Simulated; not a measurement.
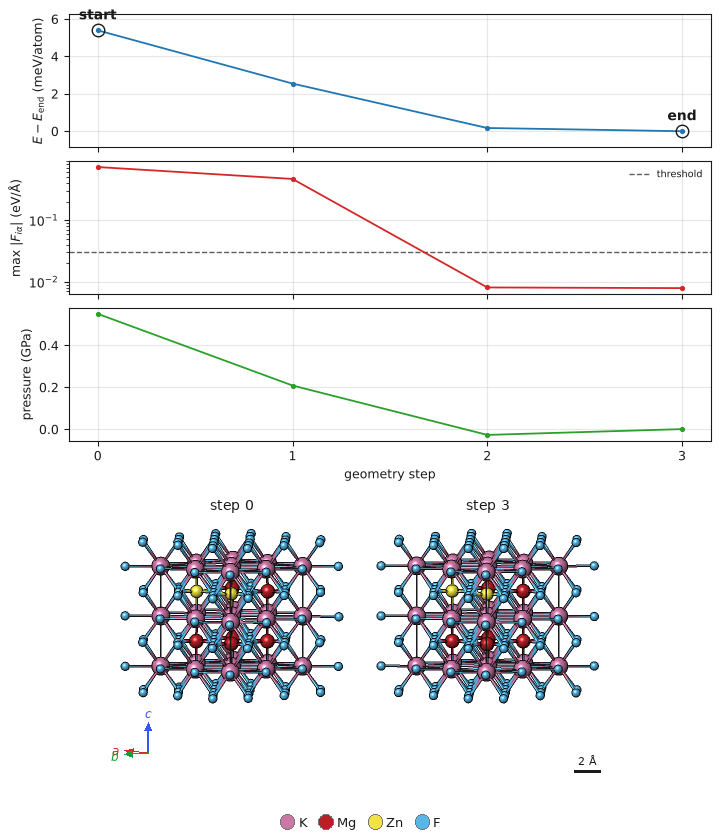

First and last geometry of a relaxation of solid K$_{8}$Mg$_{6}$Zn$_{2}$F$_{24}$ (a generated structure, set up in P1), with the history of the run. A ball-and-stick model of the cell of the calculation, seen from a free direction.

Theory: DFT, PBEsol, PAW, plane waves.

Input
```yaml
crystal:
  lattice:
    - [8.005721, 0.000000, 0.000000]
    - [0.000000, 8.005721, 0.000000]
    - [0.000000, 0.000000, 8.005721]
  atoms:
    - { symbol: K, position: [0.001776, 0.999881, 0.998513] }
    - { symbol: K, position: [0.999698, 0.998990, 0.499695] }
    - { symbol: K, position: [0.004425, 0.503558, 0.999680] }
    - { symbol: K, position: [0.000961, 0.503134, 0.498095] }
    - { symbol: K, position: [0.503755, 0.000670, 0.997359] }
    - { symbol: K, position: [0.502786, 0.997275, 0.501435] }
    - { symbol: K, position: [0.504057, 0.499490, 0.997669] }
    - { symbol: K, position: [0.501125, 0.498070, 0.503235] }
    - { symbol: Mg, position: [0.249851, 0.248410, 0.249305] }
    - { symbol: Mg, position: [0.249254, 0.245680, 0.748641] }
    - { symbol: Mg, position: [0.250524, 0.747947, 0.254084] }
    - { symbol: Mg, position: [0.753228, 0.243891, 0.249647] }
    - { symbol: Mg, position: [0.754109, 0.250597, 0.749438] }
    - { symbol: Mg, position: [0.747882, 0.753173, 0.249380] }
    - { symbol: Zn, position: [0.248455, 0.747948, 0.753757] }
    - { symbol: Zn, position: [0.749008, 0.746263, 0.746645] }
    - { symbol: F, position: [0.252871, 0.249580, 0.995695] }
    - { symbol: F, position: [0.249451, 0.253570, 0.501311] }
    - { symbol: F, position: [0.244187, 0.754377, 0.999320] }
    - { symbol: F, position: [0.252530, 0.751420, 0.503598] }
    - { symbol: F, position: [0.750295, 0.246757, 0.000822] }
    - { symbol: F, position: [0.751006, 0.251290, 0.501061] }
    - { symbol: F, position: [0.746179, 0.752362, 0.999452] }
    - { symbol: F, position: [0.744946, 0.746843, 0.495000] }
    - { symbol: F, position: [0.999951, 0.251060, 0.252258] }
    - { symbol: F, position: [0.994755, 0.249828, 0.748402] }
    - { symbol: F, position: [0.998368, 0.752345, 0.249937] }
    - { symbol: F, position: [0.003845, 0.752013, 0.752143] }
    - { symbol: F, position: [0.501204, 0.244855, 0.252038] }
    - { symbol: F, position: [0.498826, 0.249586, 0.747325] }
    - { symbol: F, position: [0.498747, 0.750582, 0.249918] }
    - { symbol: F, position: [0.504666, 0.748216, 0.749145] }
    - { symbol: F, position: [0.248222, 0.002498, 0.247869] }
    - { symbol: F, position: [0.246925, 0.002883, 0.749153] }
    - { symbol: F, position: [0.249324, 0.501642, 0.246096] }
    - { symbol: F, position: [0.251689, 0.501272, 0.744584] }
    - { symbol: F, position: [0.752587, 0.003854, 0.250503] }
    - { symbol: F, position: [0.749556, 0.995710, 0.753305] }
    - { symbol: F, position: [0.751652, 0.499911, 0.249755] }
    - { symbol: F, position: [0.746287, 0.501468, 0.751303] }
  symmetry: { detect: false }
kpoints:
  mp_grid: { grid: [1, 1, 1], shift: [0.25, 0.25, 0.25] }
hamiltonian:
  xc: pbesol
scf:
  occupations: { method: fermi_dirac, width: 0.01 }
relax:
  f_tol: 0.03
  max_steps: 80
  escape_saddle: false
  adjacent_minimum: "off"
  cell: { fix: [shape] }
output:
  forces: true
  eigenvalues: true
  populations: true
```

Command:
```bash
dft run in.yaml --threads 8 --pin off --max-ram 118750MiB --runs-dir r --events-out ev --progress --plain --backend cuda --devices 0,
```

What do the curves and the structures tell?

Answer. It converged. The largest move relative to the cell is that of F38, 0.067 Å roughly along [0 2 −1]. Largest moves by element: F 0.067 Å, Mg 0.053 Å, K 0.044 Å, Zn 0.039 Å. Cell: a = b = c 8.006 → 8.015 Å (+0.1 %). Volume +0.4 %. Near-neighbour distances that change, for instance: Mg12–F37 1.922 → 2.002 Å, K7–F19 2.914 → 2.837 Å, Mg13–F26 1.927 → 2.004 Å, Zn16–F40 1.960 → 2.027 Å. Bond angles that change, for instance: Mg11–F19–Zn15 176.2° → 179.8°, F19–Zn15–F36 93.6° → 90.1°, Mg10–F36–Zn15 176.7° → 179.9°. The space group (tolerance 0.01 Å) goes from P1 (No. 1) to P4/mmm (No. 123). After 3 geometry steps the energy has fallen by 5.4 meV per atom. Largest force component: 0.72 eV/Å at the start, 0.0079 eV/Å at the end. The pressure goes from 0.55 to 0.00 GPa.

| step | E − E(0), meV/atom | largest force component, eV/Å | pressure, GPa |
| --- | --- | --- | --- |
| 0 | 0.00 | 0.7248 | 0.55 |
| 1 | -2.85 | 0.4648 | 0.21 |
| 2 | -5.22 | 0.0081 | -0.03 |
| 3 | -5.40 | 0.0079 | 0.00 |

The run behind this (40 atoms in its input) took 4.6 s (wall time) on one NVIDIA GB300 GPU, with 8 threads of Arm Neoverse V2. The host was shared with other jobs. The program was a development build.
